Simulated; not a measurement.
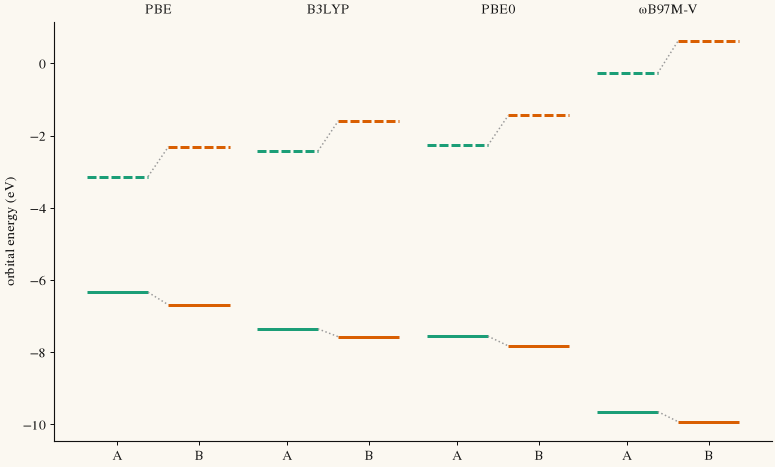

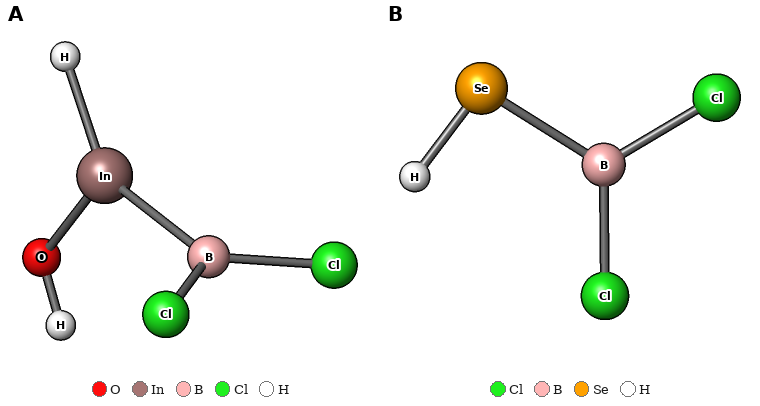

One change: A, InBH₂OCl₂ (SMILES [OH][InH][B](Cl)Cl), becomes B, BHSeCl₂ (SMILES ClB(Cl)[SeH]). InH₂O (bound through In) on B is replaced by SeH. HOMO (solid) and LUMO (dashed) computed in def2-TZVPP at PBE0-D4/def2-TZVP geometries, both minima by their frequencies, gas phase. Empty levels above zero depend strongly on the basis.

Q: What does the change do to HOMO and LUMO?

A: PBE: the HOMO falls by 0.35 eV, the LUMO rises by 0.83 eV, and the separation goes from 3.21 to 4.38 eV. B3LYP: the HOMO falls by 0.22 eV, the LUMO rises by 0.84 eV, and the separation goes from 4.92 to 5.98 eV. PBE0: the HOMO falls by 0.27 eV, the LUMO rises by 0.83 eV, and the separation goes from 5.28 to 6.38 eV. ωB97M-V: the HOMO falls by 0.28 eV, the LUMO rises by 0.89 eV, and the separation goes from 9.37 to 10.55 eV.

Q: Do the functionals agree on the effect?

A: They agree on the direction for both levels; the HOMO shift lies between −0.35 and −0.22 eV and the LUMO shift between 0.83 and 0.89 eV, while the separations themselves differ by up to 6.2 eV between functionals.

Note: core potentials past krypton; spin-orbit coupling is left out, and with In it can shift these values; one conformer of each flexible molecule.
